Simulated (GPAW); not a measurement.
# Si2Mo (I4/mmm): the Mo L₃ absorption edge, part 2 of 3

Aim: the near-edge shape at the Mo L₃ edge of Si2Mo (I4/mmm), and what the core hole does to it.

GPAW 26.7.0; X-ray absorption from dipole matrix elements to empty bands, plane-wave PAW PBE.

So far. Step 2 (The field without a hole): The mesh shows no gap, so the system is treated as a metal and the core electron is put at the Fermi level (neutral cell). Step 3 (Spectrum without a core hole, Mo atom 1): Main maxima below 30 eV (height): 2.2 eV (2.60) and 19.6 eV (0.53). At an L edge the dipole rule selects empty d (and weakly s) states on the absorber, and the strong line at the onset measures the empty part of its d band.

The database entry behind the starting cell is an old determination (1927), so it need not match the best structure at ambient conditions.

### 5. Spectrum with XCH, Mo atom 1

The holes are 6.4 Å apart. In GPAW the data set carries the hole's charge, so charge=0 means a charged cell and charge=-1 a neutral one. The excited electron is kept in the cell, where it fills the lowest empty states and screens the hole. After the field has converged, empty bands are computed with the density fixed and the dipole matrix elements are summed.

Input file xas.py:

```python
import numpy as np
from ase import Atoms
from ase.parallel import parprint, paropen
from gpaw import GPAW, PW, FermiDirac, Mixer, MixerDif, setup_paths
from gpaw.test import gen
setup_paths.insert(0, '.')
gen('Mo', name='fch2p', xcname='PBE', corehole=(2, 1, 1), write_xml=True)
from gpaw.mpi import world
world.barrier()

atoms = Atoms('Mo5Si10',
    cell=[[1.6, 4.8, -3.9305],
     [4.8, -1.6, -3.9305],
     [-1.6, -4.8, -3.9305]],
    scaled_positions=[[0, 0, 0],
     [0.2, 0.4, 0.4],
     [0.6, 0.2, 0.2],
     [0.4, 0.8, 0.8],
     [0.8, 0.6, 0.6],
     [0.333, 0, 0.333],
     [0.533, 0.4, 0.733],
     [0.933, 0.2, 0.533],
     [0.733, 0.8, 0.133],
     [0.133, 0.6, 0.933],
     [0.667, 0, 0.667],
     [0.867, 0.4, 0.067],
     [0.267, 0.2, 0.867],
     [0.067, 0.8, 0.467],
     [0.467, 0.6, 0.267]],
    pbc=True)
atoms.calc = calc = GPAW(legacy_gpaw=True, mode=PW(430, force_complex_dtype=True), xc='PBE', setups={0: 'fch2p'},
    kpts={'size': (5, 5, 5), 'gamma': True}, occupations=FermiDirac(0.1),
    charge=-1, mixer=Mixer(0.1, 5, 50), maxiter=150,
    convergence={'density': 0.0001, 'eigenstates': 1e-6}, txt='scf.txt')
energy = atoms.get_potential_energy() + calc.get_reference_energy()
ef = calc.get_fermi_level()
out = dict(energy=energy, fermi=ef, forces=atoms.get_forces().tolist())
parprint(f'all-electron energy {energy:.4f} eV, Fermi level {ef:.4f} eV')
ev = np.array([[calc.get_eigenvalues(k, s) for k in range(len(calc.get_ibz_k_points()))] for s in range(calc.get_number_of_spins())])
out['homo'], out['lumo'], out['counts'] = ev[ev < ef].max(), ev[ev > ef].min(), sorted(set((ev < ef).sum((0, 2)).tolist()))
out['filled'] = (ev[:, 0] < ef).sum(1).tolist()

from ase.units import Ha
from gpaw.xas import dipole_matrix_elements
nb = int(calc.get_number_of_electrons() / 2) + 147
top, nb = nb, nb + 8 + nb // 12
nscf = calc.fixed_density(kpts={'size': (5, 5, 5), 'gamma': True}, nbands=nb,
    convergence={'bands': top, 'eigenstates': 5e-3}, maxiter=60, txt='nscf.txt')
cell = atoms.cell.array
ops = [cell.T @ U.T @ np.linalg.inv(cell.T) for U in nscf.wfs.kd.symmetry.op_scc]
E = np.arange(-6, 34, 0.1)
fwhm = np.interp(E, [4, 25], [1.78, 3.5])
Y, X, zero, highest = 0, 0, 1e9, 1e9
for spin in range(nscf.get_number_of_spins()):
    wfs = nscf.wfs
    mine = wfs.bd.get_slice()  # this rank's bands
    A = dipole_matrix_elements(wfs.setups[0])
    eps = np.zeros((wfs.kd.nibzkpts, nb))
    d = np.zeros((3, A.shape[1], wfs.kd.nibzkpts, nb), complex)
    for kpt in wfs.kpt_u:
        if kpt.s == spin and 0 in kpt.P_ani:
            eps[kpt.k, mine] = kpt.eps_n * Ha
            d[:, :, kpt.k, mine] = (kpt.weight * wfs.nspins / 2) ** 0.5 * np.inner(A, kpt.P_ani[0])
    world.sum(eps)
    world.sum(d)
    T = np.einsum('amkn,bmkn->abkn', d, d.conj()).real
    T = sum(np.einsum('ai,ijkn,bj->abkn', R, T, R) for R in ops) / len(ops)
    empty = eps > ef
    zero, highest = min(zero, eps[empty].min()), min(highest, eps[:, top - 1].min())
    lines = [(eps, T, empty)] if spin == 0 else lines + [(eps, T, empty)]
for eps, T, empty in lines:
    f = np.einsum('aakn->akn', T).reshape(3, -1)
    x = eps.ravel() - zero
    w = np.interp(x, E, fwhm) / 2.35482
    g = np.exp(-0.5 * ((E[:, None] - x) / w) ** 2) / (w * (2 * np.pi) ** 0.5)
    Y = Y + (f * empty.ravel()) @ g.T
    X = X + (f * ~empty.ravel()) @ g.T
out.update(E=E.round(2).tolist(), xas=Y.tolist(), xes=X.tolist(), zero=zero, valid=highest - zero, nk=len(eps), nb=nb)
for i in range(0, len(E), 10):
    parprint(f'{E[i]:7.2f}', *(f'{v:10.3e}' for v in Y[:, i]))
import json
with paropen('out.json', 'w') as f:
    json.dump(out, f)
```

Launch:

```
$ OMP_NUM_THREADS=1 mpirun -n 4 gpaw python xas.py
```

Numbers of over 12 decimals in the logs are rounded to 6 here.

Output:

```text
Input parameters:
  charge: -1
  convergence: {density: 0.0001,
                eigenstates: 1e-06}
  kpts: {gamma: True,
         size: (5, 5, 5)}
  maxiter: 150
  mixer: {backend: pulay,
          beta: 0.1,
          method: separate,
          nmaxold: 5,
          weight: 50}
  mode: {ecut: 430.0,
         force_complex_dtype: True,
         name: pw}
  occupations: {fixmagmom: False,
                name: fermi-dirac,
                width: 0.1}
  setups: {0: fch2p}
  xc: PBE

Initialize ...

[... PAW data sets ...]

Reference energy: -626979.099269  # eV

Spin-paired calculation

[... convergence settings ...]
Symmetries present (total): 8
  [... symmetry matrices ...]

125 k-points: 5 x 5 x 5 Monkhorst-Pack grid
21 k-points in the irreducible part of the Brillouin zone
       k-points in crystal coordinates                weights
   0:     0.00000000    0.00000000    0.00000000          1/125
   1:     0.20000000    0.00000000   -0.20000000          4/125
   2:     0.20000000    0.20000000   -0.20000000          4/125
   3:     0.20000000    0.20000000    0.00000000          8/125
   4:     0.20000000    0.20000000    0.20000000          2/125
   5:     0.40000000   -0.20000000   -0.40000000          4/125
   6:     0.40000000   -0.20000000    0.00000000          8/125
   7:     0.40000000   -0.20000000    0.20000000          8/125
   8:     0.40000000    0.00000000   -0.40000000          4/125
   9:     0.40000000    0.00000000   -0.20000000          8/125
          ...
  20:     0.40000000    0.40000000    0.40000000          2/125

Wave functions: Plane wave expansion
  Cutoff energy: 430.000 eV
  Number of coefficients (min, max): 4056, 4101
  Pulay-stress correction: 0.000000 eV/Ang^3 (de/decut=0.000000)
  Using FFTW library
  Wavefunction extrapolation:
    Improved wavefunction reuse through dual PAW basis

Occupation numbers: Fermi-Dirac:
  width: 0.1000  # eV

Eigensolver
   Davidson(niter=2)

Densities:
  Coarse grid: 32*32*32 grid
  Fine grid: 64*64*64 grid
  Total Charge: 0.000000

Density mixing:
  Method: separate
  Backend: pulay
  Linear mixing parameter: 0.1
  old densities: 5
  Width of damping distribution: 1.1
  Damping of long wavelength oscillations: 50

[... Hamiltonian set-up ...]
Number of atoms: 15
Number of atomic orbitals: 105
Number of bands in calculation: 71
Number of valence electrons: 111
Bands to converge: occupied

... initialized

Initializing position-dependent things.

Density initialized from atomic densities
Creating initial wave functions:
  71 bands from LCAO basis set

          Mo

          Si
               Mo   Si
             Mo
          Si      Si
               Si      Si
        Si      Si
             Si
                  Mo
           Si   Mo

Atomic positions and initial magnetic moments

Positions:
   0 Mo     0.000000    0.000000    0.000000    ( 0.0000,  0.0000,  0.0000)
   1 Mo     1.600000   -1.600000   -3.930500    ( 0.0000,  0.0000,  0.0000)
   2 Mo     1.600000    1.600000   -3.930500    ( 0.0000,  0.0000,  0.0000)
   3 Mo     3.200000   -3.200000   -7.861000    ( 0.0000,  0.0000,  0.0000)
   4 Mo     3.200000    0.000000   -7.861000    ( 0.0000,  0.0000,  0.0000)
   5 Si    -0.000000    0.000000   -2.617713    ( 0.0000,  0.0000,  0.0000)
   6 Si     1.600000   -1.600000   -6.548213    ( 0.0000,  0.0000,  0.0000)
[...]
12 Si    -0.000000   -3.200000   -5.243287    ( 0.0000,  0.0000,  0.0000)
  13 Si     3.200000   -3.200000   -5.243287    ( 0.0000,  0.0000,  0.0000)
  14 Si     3.200000    0.000000   -5.243287    ( 0.0000,  0.0000,  0.0000)

Unit cell:
           periodic     x           y           z      points  spacing
  1. axis:    yes    1.600000    4.800000   -3.930500    32     0.1654
  2. axis:    yes    4.800000   -1.600000   -3.930500    32     0.1581
  3. axis:    yes   -1.600000   -4.800000   -3.930500    32     0.1654

  Lengths:   6.406936   6.406936   6.406936
  Angles:   67.892069 104.317501  67.892069

Effective grid spacing dv^(1/3) = 0.1831

iter:   1  -136.576440
iter:   2  -128.562166   -0.43  -1.05
iter:   3  -126.526733   -0.77  -1.16
iter:   4  -126.067921   -1.23  -1.25
iter:   5  -126.265582   -1.61  -1.35
iter:   6  -125.865339   -2.00  -1.70
iter:   7  -126.215180   -1.25  -1.98
iter:   8  -125.864963   -2.32  -1.84
iter:   9  -125.848059   -2.17  -2.36
iter:  10  -125.861305c  -2.81  -2.57
iter:  11  -125.845486c  -3.77  -2.50
iter:  12  -125.842714c  -3.73  -2.82
iter:  13  -125.843454c  -5.39  -3.18
iter:  14  -125.842295c  -4.06  -3.07
iter:  15  -125.842385c  -4.65  -3.66
iter:  16  -125.842344c  -5.35  -3.65
iter:  17  -125.842331c  -6.94c -4.17c

Converged after 17 iterations.

Dipole moment: (0.000000, -0.000000, 0.000000) |e|*Ang

Energy contributions relative to reference atoms: (reference = -626979.099269)

Kinetic:        +10.244417
Potential:      -12.946128
External:        +0.000000
XC:            -121.236674
Entropy (-ST):   -0.108398
Local:           -1.849747
SIC:             +0.000000
--------------------------
Free energy:   -125.896530
Extrapolated:  -125.842331

Showing only first 2 kpts
 Kpt  Band  Eigenvalues  Occupancy
  0    53     10.82482    2.00000
  0    54     12.18225    1.54427
  0    55     12.57206    0.12861
  0    56     13.07503    0.00090

  1    53     11.42897    1.99968
  1    54     11.53526    1.99909
  1    55     12.16974    1.58679
[...]
Fermi level: 12.30429

No gap
No difference between direct/indirect transitions

Forces in eV/Ang:
  0 Mo    0.00000    0.00000    0.00000
  1 Mo    0.06294    0.18046    0.00000
  2 Mo   -0.18046    0.06294    0.00000
  3 Mo    0.18046   -0.06294    0.00000
  4 Mo   -0.06294   -0.18046    0.00000
  5 Si    0.00000   -0.00000   -0.22893
  6 Si    0.02441   -0.00550   -0.20951
[...]
12 Si    0.00550    0.02441    0.20951
 13 Si   -0.00550   -0.02441    0.20951
 14 Si   -0.02441    0.00550    0.20951
Scalar-relativistic atomic PBE calculation for Mo (Molybdenum, Z=42)
Core hole in 2p state (2p occupation: 5.0)
750 radial gridpoints.
|------------------------------------------------|
|------------------------------------------------|
[... the atom generator's iteration count ...]

Energy contributions:
-------------------------
Kinetic:    +4075.438731
XC:          -119.209936
Potential:  -7909.697617
-------------------------
Total:      -3953.468822

state      eigenvalue         ekin         rmax
-----------------------------------------------
1s^2.0 :  -733.906869   924.517908        0.023
2s^2.0 :  -106.400865   190.089731        0.129
2p^5.0 :   -95.964611   182.967324        0.103
3s^2.0 :   -18.866155    51.329851        0.378
3p^6.0 :   -15.332986    47.793629        0.370
3d^10.0:    -9.551490    43.130521        0.312
4s^2.0 :    -2.900268    11.909939        0.962
4p^6.0 :    -1.916661     9.786804        1.032
4d^5.0 :    -0.527519     5.302466        1.260
5s^1.0 :    -0.410285     1.607119        2.657
5p^0.0 :    -0.250231     0.991283        3.289
-----------------------------------------------
(units: Bohr and Hartree)

Generating PAW setup
Kinetic energy of the core from tauc = 4043.606873
Cutoffs:
rc(s)=2.340
rc(p)=2.450
rc(d)=2.450
rc(vbar)=2.340
rc(comp)=2.270
rc(nct)=2.450

Kinetic energy of the core states: 3964.778581
Charge: 1.0
Core electrons: 27.0
Valence electrons: 14.0
Pseudo-core charge: 0.000160
Shape function alpha=1.941
Pseudo-electron charge 6.114097
state    eigenvalue         norm
--------------------------------
4s(2) :    -2.900268     0.422828
5s(1) :    -0.410285     0.981063
4p(6) :    -1.916661     0.274419
5p(0) :    -0.250231     0.975993
4d(5) :    -0.527519     0.528141
*d    :     0.472481
--------------------------------

Diagonalizing with gridspacing h=0.050

state   all-electron     PAW
-------------------------------
4s:      -2.900268    -2.900927
4p:      -1.916661    -1.917897
4d:      -0.527519    -0.529399
*f:                   -0.027809
-------------------------------
all-electron energy -627104.9416 eV, Fermi level 12.3043 eV
[...]
31.00  6.930e-06  6.930e-06  8.280e-06
  32.00  6.989e-06  6.989e-06  8.603e-06
  33.00  6.789e-06  6.789e-06  8.308e-06
```

Wall time 85 s (4 MPI ranks of Intel Xeon 6975P-C (Granite Rapids), shared host); peak memory 0.49 GiB.

The Mo L₃ spectrum, Mo atom 1, excited-electron core hole (neutral cell) (energy from the lowest empty level; intensity scaled to a mean of 1 over the first 20 eV; polarised curves are means over the symmetry-equivalent atoms):

```csv
E (eV),isotropic,ε ⊥ c,ε ∥ c
-2.0,0.01,0.01,0.01
-0.5,0.67,0.72,0.57
1.0,2.85,2.90,2.75
2.5,2.34,2.26,2.49
4.0,1.62,1.54,1.76
5.5,1.10,1.14,1.03
7.0,0.82,0.79,0.86
8.5,0.70,0.66,0.78
10.0,0.61,0.60,0.63
11.5,0.57,0.60,0.51
13.0,0.59,0.62,0.53
14.5,0.46,0.45,0.48
16.0,0.43,0.39,0.49
17.5,0.49,0.48,0.52
19.0,0.54,0.57,0.47
20.5,0.49,0.53,0.42
22.0,0.41,0.42,0.38
23.5,0.36,0.38,0.33
25.0,0.34,0.35,0.31
26.5,0.34,0.35,0.33
28.0,0.38,0.38,0.39
29.5,0.45,0.43,0.48
31.0,0.51,0.48,0.57
```

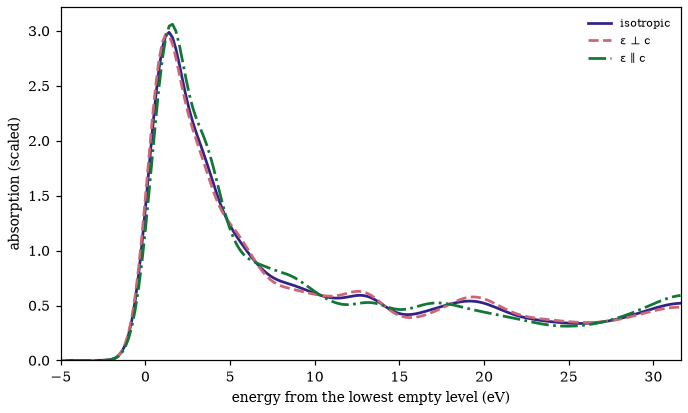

The Mo L₃ edge, Mo atom 1, excited-electron core hole (neutral cell): main maxima at 1.4 and 19.2 eV.

Main maxima below 30 eV (height): 1.4 eV (2.99) and 19.2 eV (0.54). 

### 6. Spectrum with FCH, Mo atom 1

The holes are 6.4 Å apart. In GPAW the data set carries the hole's charge, so charge=0 means a charged cell and charge=-1 a neutral one. The excited electron is left out and a uniform background balances the charge. After the field has converged, empty bands are computed with the density fixed and the dipole matrix elements are summed.

Changed against the first core-hole run: core hole to FCH.

Changes to xas.py since step 5:

```diff
@@ -32,3 +32,3 @@
     kpts={'size': (5, 5, 5), 'gamma': True}, occupations=FermiDirac(0.1),
-    charge=-1, mixer=Mixer(0.1, 5, 50), maxiter=150,
+    charge=0, mixer=Mixer(0.1, 5, 50), maxiter=150,
     convergence={'density': 0.0001, 'eigenstates': 1e-6}, txt='scf.txt')
```

Output:

```text
Input parameters:
  convergence: {density: 0.0001,
                eigenstates: 1e-06}
  kpts: {gamma: True,
         size: (5, 5, 5)}
  maxiter: 150
  mixer: {backend: pulay,
          beta: 0.1,
          method: separate,
          nmaxold: 5,
          weight: 50}
  mode: {ecut: 430.0,
         force_complex_dtype: True,
         name: pw}
  occupations: {fixmagmom: False,
                name: fermi-dirac,
[...]
*d    :     0.472481
--------------------------------

Diagonalizing with gridspacing h=0.050

state   all-electron     PAW
-------------------------------
4s:      -2.900268    -2.900927
4p:      -1.916661    -1.917897
4d:      -0.527519    -0.529399
*f:                   -0.027809
-------------------------------
all-electron energy -627117.0951 eV, Fermi level 11.8766 eV
[...]
32.00  6.995e-06  6.995e-06  8.549e-06
  33.00  6.854e-06  6.854e-06  8.446e-06
[key lines of the parts left out:]
Converged after 18 iterations.
Dipole moment: (0.000000, 0.000000, 0.000000) |e|*Ang
Free energy:   -138.023491
Fermi level: 11.87664
```

Wall time 85 s (4 MPI ranks); peak memory 0.5 GiB; 5.7 min of CPU time.

```csv
E (eV),first run,this run
-2.0,0.01,0.01
-1.0,0.23,0.17
0.0,1.39,1.12
1.0,2.85,2.60
2.0,2.70,2.82
3.0,2.07,2.16
4.0,1.62,1.72
5.0,1.23,1.29
6.0,0.99,1.03
7.0,0.82,0.84
8.0,0.72,0.72
9.0,0.67,0.67
10.0,0.61,0.61
11.0,0.57,0.57
12.0,0.58,0.56
13.0,0.59,0.58
14.0,0.51,0.53
15.0,0.43,0.44
16.0,0.43,0.41
17.0,0.47,0.44
18.0,0.51,0.49
19.0,0.54,0.52
20.0,0.52,0.52
21.0,0.46,0.48
22.0,0.41,0.42
23.0,0.37,0.38
24.0,0.35,0.35
25.0,0.34,0.34
26.0,0.34,0.33
27.0,0.35,0.34
28.0,0.38,0.36
29.0,0.42,0.40
30.0,0.47,0.45
31.0,0.51,0.49
```

Against the first run the r.m.s. difference is 7 %. The highest intensity below 24 eV goes from 1.4 eV (2.99) to 1.6 eV (2.95).

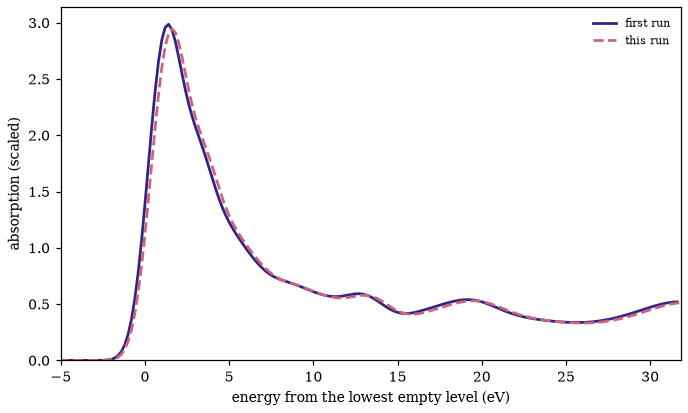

The effect of the change (core hole to FCH).

The photon energy of the zero moves by -0.14 eV.

### 7. Reference energy of the supercell

The cutoff changes for the next run, so it gets a reference energy of its own.

Input file scf.py:

```python
import numpy as np
from ase import Atoms
from ase.parallel import parprint, paropen
from gpaw import GPAW, PW, FermiDirac, Mixer, MixerDif, setup_paths
from gpaw.test import gen
setup_paths.insert(0, '.')
gen('Mo', name='nch2p', xcname='PBE', corehole=(2, 1, 0), write_xml=True)
from gpaw.mpi import world
world.barrier()

atoms = Atoms('Mo5Si10',
    cell=[[1.6, 4.8, -3.9305],
     [4.8, -1.6, -3.9305],
     [-1.6, -4.8, -3.9305]],
    scaled_positions=[[0, 0, 0],
     [0.2, 0.4, 0.4],
     [0.6, 0.2, 0.2],
     [0.4, 0.8, 0.8],
     [0.8, 0.6, 0.6],
     [0.333, 0, 0.333],
     [0.533, 0.4, 0.733],
     [0.933, 0.2, 0.533],
     [0.733, 0.8, 0.133],
     [0.133, 0.6, 0.933],
     [0.667, 0, 0.667],
     [0.867, 0.4, 0.067],
     [0.267, 0.2, 0.867],
     [0.067, 0.8, 0.467],
     [0.467, 0.6, 0.267]],
    pbc=True)
atoms.calc = calc = GPAW(legacy_gpaw=True, mode=PW(600, force_complex_dtype=True), xc='PBE', setups={0: 'nch2p'},
    kpts={'size': (5, 5, 5), 'gamma': True}, occupations=FermiDirac(0.1),
    charge=0, mixer=Mixer(0.1, 5, 50), maxiter=150,
    convergence={'density': 0.0001, 'eigenstates': 1e-6}, txt='scf.txt')
energy = atoms.get_potential_energy() + calc.get_reference_energy()
ef = calc.get_fermi_level()
out = dict(energy=energy, fermi=ef, forces=atoms.get_forces().tolist())
parprint(f'all-electron energy {energy:.4f} eV, Fermi level {ef:.4f} eV')
ev = np.array([[calc.get_eigenvalues(k, s) for k in range(len(calc.get_ibz_k_points()))] for s in range(calc.get_number_of_spins())])
out['homo'], out['lumo'], out['counts'] = ev[ev < ef].max(), ev[ev > ef].min(), sorted(set((ev < ef).sum((0, 2)).tolist()))
out['filled'] = (ev[:, 0] < ef).sum(1).tolist()
import json
with paropen('out.json', 'w') as f:
    json.dump(out, f)
```

Launch:

```
$ OMP_NUM_THREADS=1 mpirun -n 4 gpaw python scf.py
```

Output:

```text
Input parameters:
  convergence: {density: 0.0001,
                eigenstates: 1e-06}
  kpts: {gamma: True,
         size: (5, 5, 5)}
  maxiter: 150
  mixer: {backend: pulay,
          beta: 0.1,
          method: separate,
          nmaxold: 5,
          weight: 50}
  mode: {ecut: 600.0,
         force_complex_dtype: True,
         name: pw}
  occupations: {fixmagmom: False,
                name: fermi-dirac,
[...]
5s(1) :    -0.150085     0.978120
4p(6) :    -1.414509     0.335875
5p(0) :    -0.038372     0.985136
4d(5) :    -0.137943     0.661676
*d    :     0.862057
--------------------------------

Diagonalizing with gridspacing h=0.050

state   all-electron     PAW
-------------------------------
4s:      -2.363253    -2.363925
4p:      -1.414509    -1.415820
4d:      -0.137943    -0.139490
*f:                    0.064731
-------------------------------
all-electron energy -629651.3680 eV, Fermi level 12.1328 eV
[key lines of the parts left out:]
Converged after 19 iterations.
Dipole moment: (0.000000, 0.000000, 0.000000) |e|*Ang
Free energy:   -117.588603
Fermi level: 12.13277
```

Run time: 62 s. Hardware: 4 MPI ranks; peak memory 0.43 GiB; 4.1 min of CPU time.

Reference energy: -629651.368 eV with the cores included.

(Part 2 of 3 ends here.)

[Banner, clock and machine lines of the logs are left out without a mark of their own.]

[Logs are printed without paths, hosts, clocks, repeated set-up lines and the standing remarks that a program may print on its own settings, such as how far it seeks lower states.]

[Hosts, paths, dates, database ids (printed as entryN), source tags and the programs' standing remarks are cut or masked in the printed files.]

[Lists of maxima count a maximum above −3 eV only where it reaches 4 % of the highest in the window and stands out from its surroundings by 2 % of it (1.5 % where it reaches 55 %); shoulders and weaker maxima are passed over, and of the rest the first, up to two pre-edge ones and the few strongest are named.]
